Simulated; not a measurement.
LaZn (2 atoms in the cell), run with an electronic-structure code.

```
crystal:
  lattice:
    - [7.08647399, 0.0, 0.0]
    - [0.0, 7.08647399, 0.0]
    - [0.0, 0.0, 7.08647399]
  atoms:
    - { symbol: La, position: [0.0, 0.0, 0.0] }
    - { symbol: Zn, position: [0.5, 0.5, 0.5] }
basis:
  ecutwfc: 500
  ecutrho_ratio: 4
kpoints:
  mp_grid: { grid: [10, 10, 10] }
hamiltonian:
  xc: r2scan
scf:
  occupations: { method: gaussian, width: 0.05 }
  max_iter: 80
output:
  forces: true
  stress: true
```

Run as:
```bash
dft run input.yaml --threads 4 --pin off --max-ram 9216MiB --backend cpu --events-out ev --progress --plain --runs-dir out
```

What does the convergence history look like?

Answer. The run converged; it took 26 iterations. The residual falls unevenly and jumps up by a factor of two or more 7 times on the way down, most sharply at step 16 (by a factor of about 100). From the first spectrum the program read the system as a metal and chose the LDOS preconditioner. The input holds a fault (a lattice typed in bohr). The SCF closed all the same, which doesn't make the results meaningful for the real system.

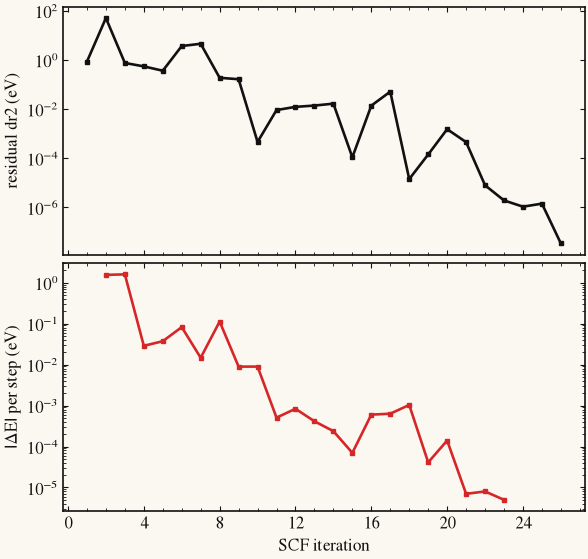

SCF iterations of a calculation: density residual dr2, step-to-step change of the Harris–Foulkes energy. Energy differences below 3 × 10⁻⁶ eV aren't drawn. The starting density is a sum of atomic densities corrected by a trained network.

Run time: the run behind this (2 atoms in its input) took 37 s of wall time on 4 threads of Arm Neoverse V1, with a peak memory of 1.6 GiB. The host was shared with other jobs. The program was a development build.
